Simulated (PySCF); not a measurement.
ClF2H4NSi2 (SMILES F[Si](F)(Cl)N[SiH3])

```yaml
atoms:
  - { symbol: Si, position_ang: [-1.1203, 0.1594, 1.1216] }
  - { symbol: N, position_ang: [0.0450, 0.6601, 0.0016] }
  - { symbol: Si, position_ang: [1.0650, -0.3575, -1.0060] }
  - { symbol: F, position_ang: [-2.5905, -0.0040, 0.4962] }
  - { symbol: F, position_ang: [-0.7328, -1.3012, 1.6642] }
  - { symbol: Cl, position_ang: [-1.2690, 1.4707, 2.6693] }
  - { symbol: H, position_ang: [0.2211, 1.6605, -0.0361] }
  - { symbol: H, position_ang: [2.4105, -0.5783, -0.3973] }
  - { symbol: H, position_ang: [0.3742, -1.6654, -1.1698] }
  - { symbol: H, position_ang: [1.2462, 0.3113, -2.3272] }
```

Geometry: PBE0-D3(BJ)/def2-SVP.

The calculation used PBE0/pcSseg-2, SCF density, gas phase, non-relativistic in PySCF.

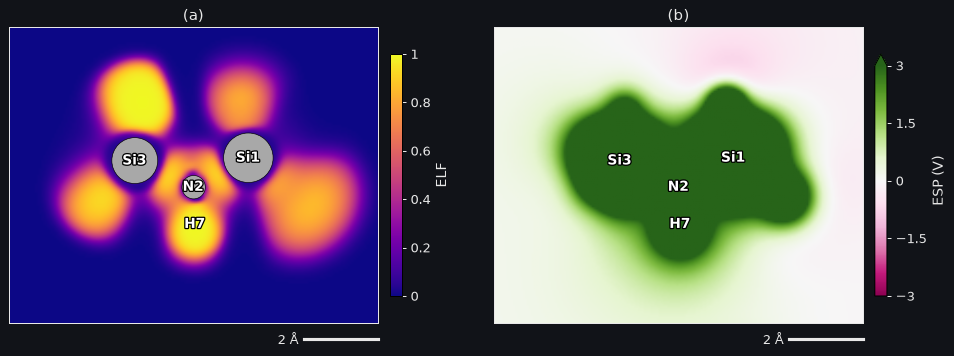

Figure 1. (a) ELF; (b) electrostatic potential on the plane of atoms Si1, N2 and Si3. Grey discs cover the atomic cores in the ELF map.

**Read the bonding off the picture.**

Atoms in the plane: Si, N and H. Si–N (1.69 Å): the ELF peaks at about 0.90 between the atoms, as expected for a shared but strongly polarised pair. N–H (1.02 Å): the ELF climbs to about 1 towards the hydrogen, as it does in any bond to H; a covalent bond by its length. Si–N (1.76 Å): the ELF peaks at about 0.90 between the atoms; a polar covalent bond. The ELF also peaks beside Cl6 and F5, away from the bonds: lone-pair regions. In this plane, outside the dense part of the molecule, the potential is most negative (−0.7 V) near F5, which lies off the plane.

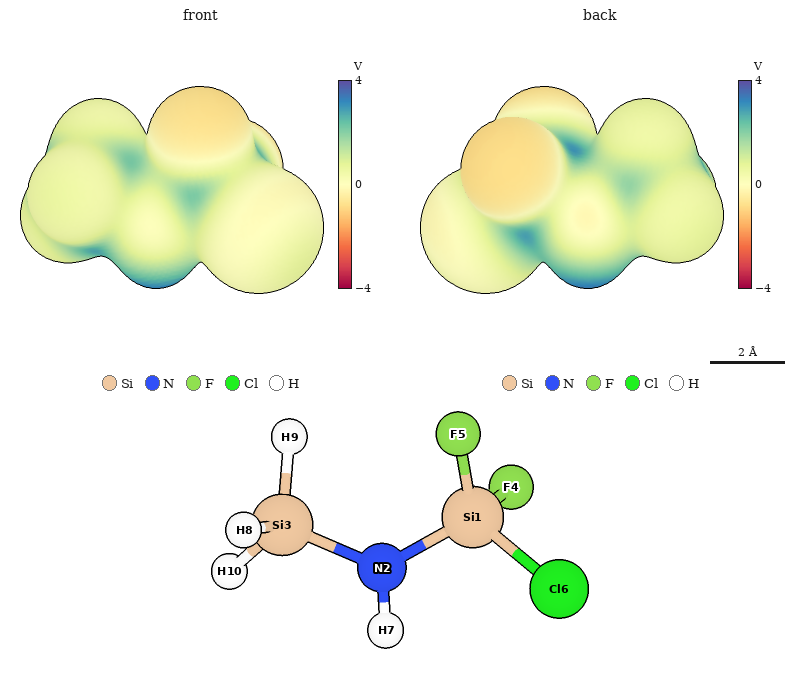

Figure 2. The molecular electrostatic potential painted on the density surface at 0.004 e/bohr³, seen from the front and from behind; red is negative and blue positive. The bare structure is drawn below in the same view.

**Describe the electrostatic potential map.**

The most negative region (about −0.8 V) lies over F4, the most positive (about +3.3 V) over H7. Cl6 shows a σ-hole: about +0.7 V at the tip opposite its bond, against about +0.1 V on its flanks.

**How polar is the molecule by this calculation?**

Its dipole moment is 2.59 D.

The PBE0/pcSseg-2 NMR shielding run behind this (10 atoms in its input) took 56 s on one thread of Arm Neoverse V1, with a peak memory of 1.1 GiB. The host was shared with other jobs, which can slow a run.
